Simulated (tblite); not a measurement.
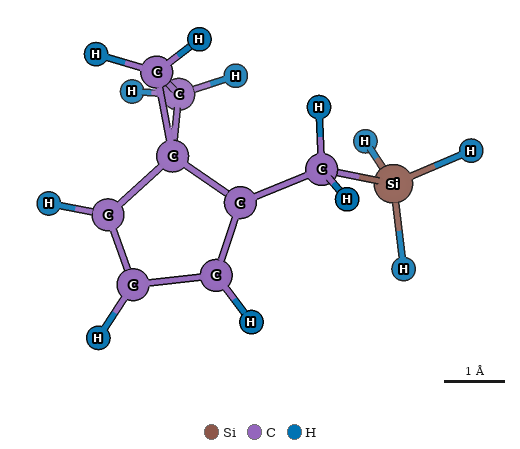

*The input geometry (ball-and-stick view, seen at a tilt).*

Bond lengths as drawn: C–C 1.34 to 1.50 Å, C–H 1.07 to 1.11 Å, C–Si 1.88 Å and H–Si 1.48 to 1.49 Å.

**Geometry relaxation of C₈H₁₂Si**

The run: geometry relaxation of C₈H₁₂Si. Method and program: GFN2-xTB geometry optimisation, gas phase (tblite 0.8.0).

It belongs to a series of runs on one base structure; here: H on C replaced by CH2SiH3.

### Input file
```
{"job": {"kind": "relax", "xc": "GFN2-xTB", "basis": "xTB"}, "charge": 0, "multiplicity": 1}
Si     2.692300     0.071300    -0.780500
C      1.356400     0.938200     0.215100
C      0.222200     0.072200     0.670700
C      0.157300    -0.588000     1.831200
C     -1.113100    -1.286600     1.925600
C     -1.812800    -0.999500     0.801300
C     -1.052300    -0.094500    -0.081000
C     -1.169300    -0.145000    -1.557500
C     -1.741000     1.014500    -0.791400
H      3.292800    -1.041700    -0.005700
H      2.133600    -0.459200    -2.057500
H      3.758000     1.037100    -1.115900
H      1.841000     1.361400     1.122600
H      0.993000     1.793800    -0.342900
H      0.915600    -0.627400     2.605800
H     -1.426900    -1.915700     2.746100
H     -2.795000    -1.372600     0.582500
H     -1.873900    -0.861300    -1.999300
H     -0.310200     0.041600    -2.177100
H     -2.820000     1.094700    -0.711200
H     -1.256300     1.983700    -0.881300
```

The first line tells a small driver script what to run in tblite; the rest is the geometry in Å.

Command:
```bash
OMP_NUM_THREADS=1 python <driver script> task.json out
```

### Log
```
step      E/eV     max force
  0    -678.01945    1.923
  1    -678.10831    0.880
  2    -678.13168    0.287
  3    -678.13696    0.150
  4    -678.13989    0.141
  5    -678.14227    0.109
  6    -678.14475    0.141
  7    -678.14642    0.101
  8    -678.14759    0.072
  9    -678.14844    0.057
 10    -678.14918    0.073
 11    -678.14989    0.075
 12    -678.15058    0.091
 13    -678.15117    0.069
 14    -678.15168    0.052
 15    -678.15221    0.063
 16    -678.15288    0.076
 17    -678.15373    0.079
 18    -678.15467    0.074
 19    -678.15555    0.058
 20    -678.15629    0.075
 21    -678.15690    0.071
 22    -678.15737    0.046
 23    -678.15773    0.038
 24    -678.15805    0.043
 25    -678.15836    0.048
 26    -678.15868    0.042
 27    -678.15897    0.044
 28    -678.15920    0.035
 29    -678.15940    0.032
 30    -678.15960    0.033
 31    -678.15982    0.038
 32    -678.16004    0.037
 33    -678.16023    0.028
 34    -678.16039    0.026
 35    -678.16053    0.031
 36    -678.16068    0.031
 37    -678.16082    0.026
 38    -678.16097    0.027
 39    -678.16113    0.034
 40    -678.16133    0.040
 41    -678.16157    0.035
 42    -678.16180    0.034
 43    -678.16201    0.035
 44    -678.16223    0.037
 45    -678.16247    0.040
 46    -678.16273    0.036
 47    -678.16294    0.029
 48    -678.16309    0.023
 49    -678.16322    0.024
 50    -678.16335    0.027
 51    -678.16347    0.025
 52    -678.16358    0.025
 53    -678.16367    0.028
 54    -678.16376    0.027
 55    -678.16386    0.025
 56    -678.16396    0.020
 57    -678.16406    0.021
 58    -678.16415    0.022
 59    -678.16424    0.022
 60    -678.16431    0.021
 61    -678.16438    0.020
 62    -678.16447    0.026
 63    -678.16459    0.026
 64    -678.16470    0.025
 65    -678.16478    0.022
 66    -678.16484    0.019
 67    -678.16493    0.025
 68    -678.16502    0.023
 69    -678.16509    0.016
 70    -678.16513    0.012
 71    -678.16516    0.010
 72    -678.16519    0.013
 73    -678.16522    0.012
 74    -678.16524    0.009
```

### Trajectory as extended XYZ (Å, eV, eV/Å), 10 of the 75 frames kept, from step=0 to step=74
```
21
Properties=species:S:1:pos:R:3:forces:R:3 step=0 energy=-678.01945
Si    2.6923    0.0713   -0.7805    0.5430  -0.6990  -0.5730
C     1.3564    0.9382    0.2151   -0.2050   0.2810   1.0030
C     0.2222    0.0722    0.6707    0.5700   0.9550  -0.6580
C     0.1573   -0.5880    1.8312   -0.1450  -0.5940   0.6940
C    -1.1131   -1.2866    1.9256   -0.0570   0.4080  -0.7830
C    -1.8128   -0.9995    0.8013   -0.1850  -0.5190   0.6990
C    -1.0523   -0.0945   -0.0810    0.6510  -0.8160   1.6150
C    -1.1693   -0.1450   -1.5575   -0.8150   0.1820  -0.8160
C    -1.7410    1.0145   -0.7914   -0.2890   0.4280  -0.8410
H     3.2928   -1.0417   -0.0057   -0.2010   0.2660  -0.1730
H     2.1336   -0.4592   -2.0575    0.1540   0.1340   0.3740
H     3.7580    1.0371   -1.1159   -0.1740  -0.0810   0.0600
H     1.8410    1.3614    1.1226   -0.2090  -0.2200  -0.4070
H     0.9930    1.7938   -0.3429   -0.1950   0.1170  -0.1620
H     0.9156   -0.6274    2.6058   -0.1420   0.0410  -0.2720
H    -1.4269   -1.9157    2.7461    0.0900   0.1640  -0.1770
H    -2.7950   -1.3726    0.5825   -0.1030   0.0490  -0.1580
H    -1.8739   -0.8613   -1.9993    0.3600   0.2930   0.2880
H    -0.3102    0.0416   -2.1771    0.1920  -0.0610   0.0760
H    -2.8200    1.0947   -0.7112    0.1670  -0.0760   0.0970
H    -1.2563    1.9837   -0.8813   -0.0080  -0.2530   0.1120
21
Properties=species:S:1:pos:R:3:forces:R:3 step=8 energy=-678.14759
Si    2.6990    0.0525   -0.7904   -0.0210  -0.0240  -0.0070
C     1.3566    0.9585    0.2289   -0.0330   0.0110  -0.0290
C     0.2276    0.1060    0.6737    0.0090  -0.0610   0.0330
C     0.1575   -0.5969    1.8255   -0.0340  -0.0040   0.0120
C    -1.1089   -1.2830    1.9029    0.0150  -0.0130   0.0290
C    -1.8280   -1.0137    0.8003    0.0470   0.0110   0.0470
C    -1.0461   -0.1037   -0.0566    0.0160  -0.0060   0.0090
C    -1.1817   -0.1296   -1.5659    0.0150   0.0070   0.0060
C    -1.7476    1.0121   -0.8109    0.0140   0.0100  -0.0140
H     3.2755   -1.0404   -0.0110   -0.0380  -0.0090   0.0110
H     2.1393   -0.4625   -2.0419   -0.0100  -0.0210   0.0090
H     3.7410    1.0323   -1.1128   -0.0110   0.0050   0.0030
H     1.8480    1.3668    1.1151   -0.0240   0.0450  -0.0330
H     0.9793    1.7990   -0.3550    0.0200   0.0470  -0.0070
H     0.9132   -0.6343    2.5928   -0.0330  -0.0170  -0.0620
H    -1.4068   -1.8979    2.7340    0.0030  -0.0190  -0.0260
H    -2.8145   -1.3652    0.5564    0.0410   0.0280  -0.0230
H    -1.8626   -0.8587   -1.9786    0.0320  -0.0210  -0.0040
H    -0.2888    0.0278   -2.1515   -0.0080  -0.0100   0.0310
H    -2.8185    1.0834   -0.6917    0.0250   0.0140  -0.0100
H    -1.2425    1.9644   -0.8637   -0.0240   0.0290   0.0230
21
Properties=species:S:1:pos:R:3:forces:R:3 step=16 energy=-678.15288
Si    2.6845    0.0464   -0.7901   -0.0280  -0.0030   0.0110
C     1.3489    0.9721    0.2195   -0.0340  -0.0100   0.0220
C     0.2293    0.1124    0.6767   -0.0080  -0.0330   0.0380
C     0.1625   -0.6004    1.8230   -0.0260  -0.0180   0.0350
C    -1.1052   -1.2886    1.9025    0.0360  -0.0140  -0.0150
C    -1.8249   -1.0100    0.8024    0.0290   0.0020   0.0120
C    -1.0436   -0.0977   -0.0499   -0.0020   0.0130   0.0080
C    -1.1709   -0.1282   -1.5592    0.0230   0.0140   0.0140
C    -1.7416    1.0155   -0.8090   -0.0100   0.0050  -0.0200
H     3.2417   -1.0486   -0.0007   -0.0170  -0.0030   0.0190
H     2.1297   -0.4825   -2.0380   -0.0120  -0.0050   0.0030
H     3.7253    1.0267   -1.1103    0.0210  -0.0070  -0.0150
H     1.8386    1.3952    1.0984    0.0230   0.0170   0.0110
H     0.9734    1.8119   -0.3678   -0.0250  -0.0240  -0.0230
H     0.9229   -0.6503    2.5847   -0.0310   0.0020  -0.0480
H    -1.4015   -1.9162    2.7267    0.0330   0.0340  -0.0590
H    -2.8086   -1.3550    0.5392    0.0260  -0.0070   0.0470
H    -1.8420   -0.8666   -1.9733    0.0120   0.0320   0.0040
H    -0.2699    0.0221   -2.1330   -0.0060   0.0220   0.0010
H    -2.8122    1.0853   -0.6930   -0.0120  -0.0070  -0.0200
H    -1.2452    1.9734   -0.8495    0.0100  -0.0100  -0.0240
21
Properties=species:S:1:pos:R:3:forces:R:3 step=25 energy=-678.15836
Si    2.6580    0.0360   -0.7813    0.0030  -0.0050   0.0080
C     1.3357    0.9897    0.2169   -0.0190   0.0010  -0.0060
C     0.2279    0.1276    0.6904   -0.0120  -0.0270   0.0080
C     0.1743   -0.6072    1.8224   -0.0010  -0.0250   0.0210
C    -1.0870   -1.3048    1.8941    0.0110   0.0080  -0.0040
C    -1.8153   -1.0082    0.8049   -0.0080  -0.0020   0.0140
C    -1.0437   -0.0794   -0.0380   -0.0170  -0.0130   0.0040
C    -1.1477   -0.1151   -1.5501    0.0020  -0.0020   0.0050
C    -1.7378    1.0255   -0.8118   -0.0130  -0.0020  -0.0130
H     3.1822   -1.0573    0.0305    0.0170  -0.0140   0.0230
H     2.1037   -0.5070   -2.0231   -0.0170  -0.0010  -0.0010
H     3.7120    0.9959   -1.1175    0.0300  -0.0090  -0.0080
H     1.8305    1.4426    1.0776    0.0010   0.0040   0.0130
H     0.9410    1.8029   -0.3928    0.0140   0.0370  -0.0190
H     0.9410   -0.6731    2.5743    0.0030   0.0150  -0.0090
H    -1.3776   -1.9501    2.7053    0.0330   0.0190  -0.0290
H    -2.7995   -1.3571    0.5536   -0.0060  -0.0010  -0.0100
H    -1.8091   -0.8583   -1.9698    0.0150   0.0140  -0.0150
H    -0.2406    0.0431   -2.1121   -0.0160   0.0000   0.0050
H    -2.8113    1.0853   -0.7188   -0.0040   0.0130   0.0040
H    -1.2456    1.9859   -0.8553   -0.0180  -0.0100   0.0070
21
Properties=species:S:1:pos:R:3:forces:R:3 step=33 energy=-678.16023
Si    2.6535    0.0284   -0.7701   -0.0010  -0.0020   0.0010
C     1.3302    0.9992    0.2121   -0.0010   0.0040   0.0060
C     0.2237    0.1356    0.6883   -0.0040  -0.0130  -0.0020
C     0.1808   -0.6078    1.8152   -0.0020  -0.0020   0.0090
C    -1.0763   -1.3117    1.8880    0.0090   0.0120   0.0130
C    -1.8154   -1.0090    0.8075    0.0150  -0.0240   0.0020
C    -1.0509   -0.0743   -0.0347   -0.0080  -0.0070  -0.0090
C    -1.1450   -0.1091   -1.5476   -0.0060   0.0060  -0.0170
C    -1.7459    1.0270   -0.8118   -0.0020   0.0140  -0.0110
H     3.1708   -1.0602    0.0541   -0.0010  -0.0040   0.0090
H     2.0846   -0.5138   -2.0060    0.0010  -0.0190   0.0020
H     3.7244    0.9640   -1.1229    0.0100   0.0030   0.0060
H     1.8198    1.4571    1.0729    0.0140   0.0080   0.0170
H     0.9411    1.8106   -0.4043    0.0030   0.0040  -0.0120
H     0.9503   -0.6722    2.5647    0.0020   0.0060  -0.0200
H    -1.3511   -1.9657    2.6968   -0.0050   0.0060  -0.0180
H    -2.7994   -1.3610    0.5584    0.0040   0.0000  -0.0010
H    -1.7947   -0.8525   -1.9829   -0.0210  -0.0110   0.0140
H    -0.2338    0.0558   -2.1001    0.0030   0.0130  -0.0040
H    -2.8199    1.0892   -0.7262   -0.0060  -0.0210   0.0070
H    -1.2556    1.9875   -0.8519   -0.0020   0.0260   0.0070
21
Properties=species:S:1:pos:R:3:forces:R:3 step=41 energy=-678.16157
Si    2.6526    0.0203   -0.7581    0.0020  -0.0110   0.0040
C     1.3306    1.0083    0.2098    0.0050  -0.0060  -0.0120
C     0.2224    0.1436    0.6815    0.0030  -0.0030   0.0080
C     0.1871   -0.6033    1.8063    0.0060  -0.0100   0.0020
C    -1.0664   -1.3137    1.8805    0.0280  -0.0030   0.0120
C    -1.8090   -1.0135    0.8016    0.0120  -0.0110   0.0280
C    -1.0523   -0.0708   -0.0390   -0.0120   0.0080   0.0140
C    -1.1485   -0.0988   -1.5512    0.0050  -0.0010  -0.0030
C    -1.7556    1.0298   -0.8103   -0.0140   0.0080   0.0120
H     3.1594   -1.0630    0.0801   -0.0030  -0.0020   0.0100
H     2.0752   -0.5372   -1.9844    0.0170  -0.0020   0.0100
H     3.7376    0.9380   -1.1179   -0.0130   0.0010   0.0020
H     1.8137    1.4692    1.0733    0.0110   0.0030  -0.0070
H     0.9491    1.8166   -0.4154   -0.0090   0.0020  -0.0020
H     0.9665   -0.6646    2.5462   -0.0320  -0.0090  -0.0010
H    -1.3371   -1.9752    2.6848    0.0040   0.0170  -0.0090
H    -2.7938   -1.3693    0.5603    0.0150   0.0070  -0.0220
H    -1.7966   -0.8455   -1.9826   -0.0090  -0.0090  -0.0200
H    -0.2373    0.0724   -2.1005    0.0050   0.0070  -0.0340
H    -2.8297    1.0772   -0.7243   -0.0290   0.0010   0.0130
H    -1.2769    1.9965   -0.8411    0.0090   0.0120  -0.0070
21
Properties=species:S:1:pos:R:3:forces:R:3 step=49 energy=-678.16322
Si    2.6544    0.0036   -0.7374    0.0010  -0.0040  -0.0110
C     1.3329    1.0184    0.2027    0.0080  -0.0100  -0.0080
C     0.2245    0.1550    0.6747    0.0070  -0.0070   0.0110
C     0.1988   -0.5999    1.7947   -0.0130   0.0040   0.0150
C    -1.0494   -1.3179    1.8707    0.0020   0.0030  -0.0010
C    -1.7957   -1.0180    0.7943   -0.0050  -0.0090   0.0050
C    -1.0509   -0.0637   -0.0443    0.0040  -0.0070   0.0070
C    -1.1585   -0.0824   -1.5569    0.0070  -0.0120   0.0020
C    -1.7746    1.0334   -0.8037    0.0060  -0.0030   0.0210
H     3.1454   -1.0697    0.1244   -0.0010   0.0190   0.0030
H     2.0793   -0.5741   -1.9544    0.0070  -0.0040  -0.0020
H     3.7447    0.9099   -1.1084   -0.0010  -0.0040   0.0030
H     1.8156    1.4845    1.0637   -0.0080   0.0110  -0.0030
H     0.9546    1.8217   -0.4307    0.0050  -0.0090  -0.0100
H     0.9782   -0.6618    2.5342   -0.0140   0.0040  -0.0110
H    -1.3154   -1.9805    2.6757    0.0060   0.0070  -0.0210
H    -2.7768   -1.3792    0.5486   -0.0110  -0.0060  -0.0040
H    -1.8017   -0.8332   -1.9891   -0.0120  -0.0130  -0.0060
H    -0.2564    0.1011   -2.1182    0.0110   0.0210   0.0000
H    -2.8493    1.0632   -0.7091   -0.0010   0.0130   0.0130
H    -1.3087    2.0066   -0.8320    0.0030   0.0060  -0.0040
21
Properties=species:S:1:pos:R:3:forces:R:3 step=58 energy=-678.16415
Si    2.6570   -0.0067   -0.7300    0.0060  -0.0010   0.0030
C     1.3335    1.0198    0.1939   -0.0020  -0.0020  -0.0100
C     0.2254    0.1586    0.6706    0.0030  -0.0060   0.0160
C     0.2004   -0.5953    1.7912   -0.0060  -0.0100   0.0160
C    -1.0439   -1.3204    1.8649    0.0030  -0.0040  -0.0030
C    -1.7909   -1.0241    0.7880    0.0050  -0.0020   0.0020
C    -1.0497   -0.0633   -0.0468    0.0030  -0.0020   0.0010
C    -1.1646   -0.0715   -1.5581   -0.0030  -0.0020  -0.0080
C    -1.7832    1.0355   -0.7938    0.0030   0.0060   0.0120
H     3.1404   -1.0620    0.1569    0.0080  -0.0020  -0.0040
H     2.0883   -0.6019   -1.9421    0.0070   0.0030   0.0130
H     3.7519    0.8929   -1.1043   -0.0030  -0.0020  -0.0050
H     1.8107    1.4999    1.0501    0.0000  -0.0020  -0.0010
H     0.9581    1.8135   -0.4524   -0.0160   0.0030  -0.0140
H     0.9786   -0.6552    2.5317   -0.0040   0.0050  -0.0060
H    -1.3044   -1.9890    2.6665   -0.0010   0.0120  -0.0100
H    -2.7698   -1.3904    0.5392    0.0040   0.0000   0.0030
H    -1.8020   -0.8257   -1.9927   -0.0150  -0.0080  -0.0130
H    -0.2680    0.1298   -2.1228    0.0100  -0.0040   0.0010
H    -2.8565    1.0626   -0.6853   -0.0060   0.0040  -0.0100
H    -1.3204    2.0100   -0.8251    0.0030   0.0140   0.0170
21
Properties=species:S:1:pos:R:3:forces:R:3 step=66 energy=-678.16484
Si    2.6637   -0.0132   -0.7206    0.0010  -0.0040  -0.0070
C     1.3300    1.0191    0.1824    0.0050  -0.0030   0.0000
C     0.2254    0.1579    0.6672    0.0020  -0.0060   0.0110
C     0.2012   -0.5925    1.7901   -0.0080  -0.0160   0.0050
C    -1.0399   -1.3238    1.8604   -0.0100   0.0010   0.0080
C    -1.7866   -1.0316    0.7825   -0.0010   0.0020   0.0040
C    -1.0495   -0.0664   -0.0497    0.0020   0.0020   0.0000
C    -1.1698   -0.0607   -1.5597    0.0030   0.0060  -0.0080
C    -1.7864    1.0396   -0.7832   -0.0030   0.0020   0.0050
H     3.1485   -1.0568    0.1794    0.0050   0.0040   0.0000
H     2.1016   -0.6237   -1.9270   -0.0050  -0.0090  -0.0020
H     3.7576    0.8822   -1.1071   -0.0040   0.0060   0.0050
H     1.8035    1.5132    1.0324   -0.0080   0.0130   0.0050
H     0.9491    1.7999   -0.4767    0.0070   0.0030  -0.0040
H     0.9772   -0.6459    2.5335   -0.0050  -0.0030  -0.0120
H    -1.3030   -1.9933    2.6598    0.0140   0.0040   0.0110
H    -2.7638   -1.4019    0.5335    0.0020  -0.0020   0.0000
H    -1.8081   -0.8116   -1.9996   -0.0100   0.0080  -0.0070
H    -0.2738    0.1447   -2.1238    0.0120  -0.0020  -0.0090
H    -2.8594    1.0657   -0.6724   -0.0110  -0.0060  -0.0060
H    -1.3262    2.0161   -0.8018    0.0110  -0.0020   0.0000
21
Properties=species:S:1:pos:R:3:forces:R:3 step=74 energy=-678.16524
Si    2.6672   -0.0166   -0.7173   -0.0050   0.0010   0.0050
C     1.3284    1.0170    0.1776    0.0000   0.0000  -0.0010
C     0.2249    0.1554    0.6651    0.0050  -0.0010  -0.0020
C     0.2002   -0.5931    1.7893    0.0040  -0.0030  -0.0060
C    -1.0401   -1.3251    1.8606   -0.0030   0.0070   0.0040
C    -1.7865   -1.0358    0.7815    0.0030  -0.0020  -0.0040
C    -1.0504   -0.0701   -0.0515    0.0040   0.0030  -0.0010
C    -1.1717   -0.0541   -1.5617    0.0010   0.0010  -0.0010
C    -1.7863    1.0420   -0.7775   -0.0020  -0.0030  -0.0030
H     3.1590   -1.0512    0.1890    0.0030   0.0010   0.0030
H     2.1067   -0.6386   -1.9191   -0.0020  -0.0020   0.0040
H     3.7571    0.8822   -1.1071   -0.0040   0.0060  -0.0020
H     1.7955    1.5228    1.0247   -0.0030  -0.0060  -0.0030
H     0.9478    1.7905   -0.4907    0.0000  -0.0020   0.0030
H     0.9759   -0.6452    2.5328    0.0020  -0.0020  -0.0050
H    -1.2994   -1.9917    2.6637   -0.0030  -0.0010  -0.0010
H    -2.7620   -1.4090    0.5309   -0.0030  -0.0010   0.0050
H    -1.8154   -0.7973   -2.0072    0.0020  -0.0010   0.0000
H    -0.2754    0.1509   -2.1261    0.0030   0.0010   0.0020
H    -2.8599    1.0659   -0.6697   -0.0020   0.0080   0.0030
H    -1.3245    2.0180   -0.7876   -0.0010  -0.0050  -0.0020
```

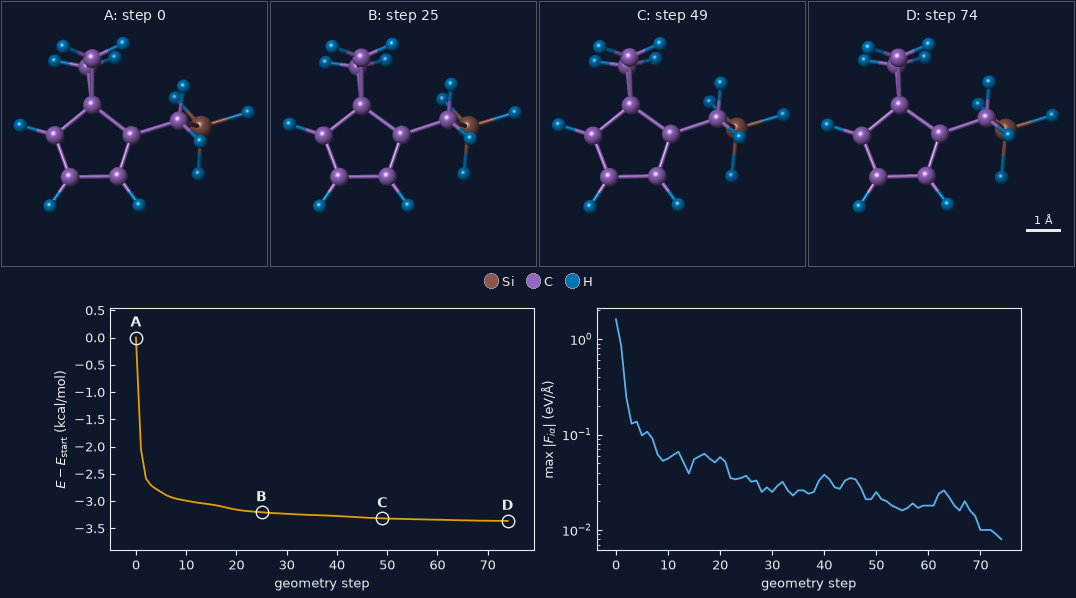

*Frames of the relaxation (ball-and-stick view, seen at a tilt) above the curves, on which the letters mark them (steps are counted from 0).*

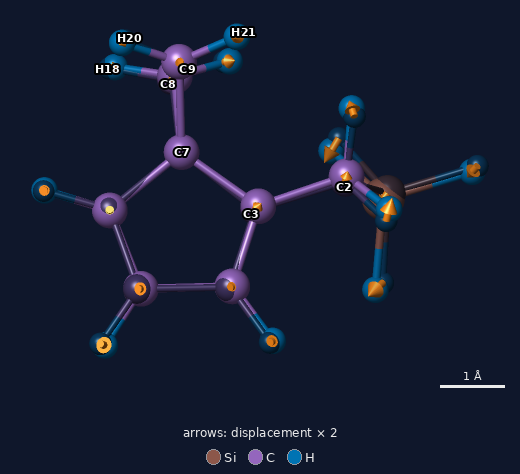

*Start (faint) and end (solid) with the displacements as orange arrows, magnified 2 times (ball-and-stick view, seen at a tilt). The two geometries are laid on each other by the best rigid fit.*

The atom that moves furthest after the best rigid fit is H10 (0.24 Å). By element the largest moves are H 0.24 Å, Si 0.11 Å, C 0.11 Å. Among the contacts that change: Si1–C2 1.878 → 1.914 Å, C7–C8 1.482 → 1.515 Å, C7–C9 1.486 → 1.518 Å, Si1–H11 1.491 → 1.465 Å. Among the angles that change: Si1–C2–C3 115.7° → 111.1°, C5–C6–H17 124.6° → 128.1°, C3–C7–C6 102.0° → 104.9°. The energy falls by 3.36 kcal/mol in 74 geometry steps. Largest force component: 1.6 eV/Å at the start, 0.008 eV/Å at the end. (Atoms are counted from 1 in the order of the input.)

### Results in brief

| quantity | value |
| --- | --- |
| outcome | converged |
| total energy | −678.1652 eV |
| hardware | 1 CPU thread, shared host |
| wall time | 0.62 s |
| peak memory | 0.18 GiB |

Hardware used: one thread of Arm Neoverse V1. The machine was shared with other jobs.
